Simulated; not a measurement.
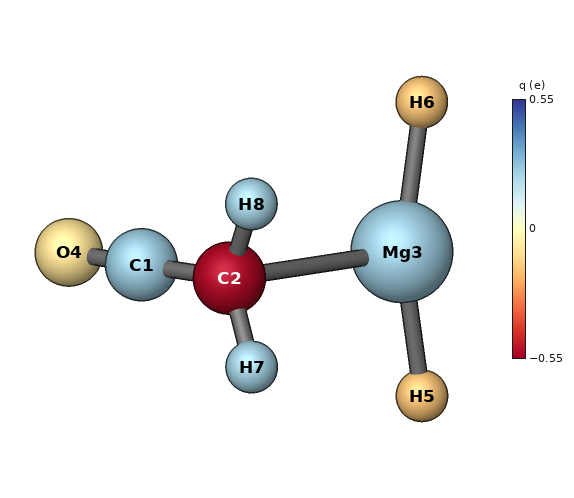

Atoms are coloured by their Mulliken charges. The geometry was computed by an optimisation with PBE0-D4/def2-TZVP. No frequency run is at hand to confirm it as a minimum. Properties computed with RKS PBE0-D4/def2-TZVP.

Give the Mulliken charges atom by atom.

| atom | value (e) |
| --- | --- |
| C1 | 0.24 |
| C2 | −0.52 |
| Mg3 | 0.24 |
| O4 | −0.09 |
| H5 | −0.16 |
| H6 | −0.16 |
| H7 | 0.23 |
| H8 | 0.23 |

Mulliken values depend strongly on the basis set and can even reverse the polarity of a bond.

Cost: the PBE0-D4/def2-TZVP run behind this (8 atoms in its input) took 23 s (wall time) on 2 threads of Arm Neoverse V1. The host was shared, and the program was a development build.
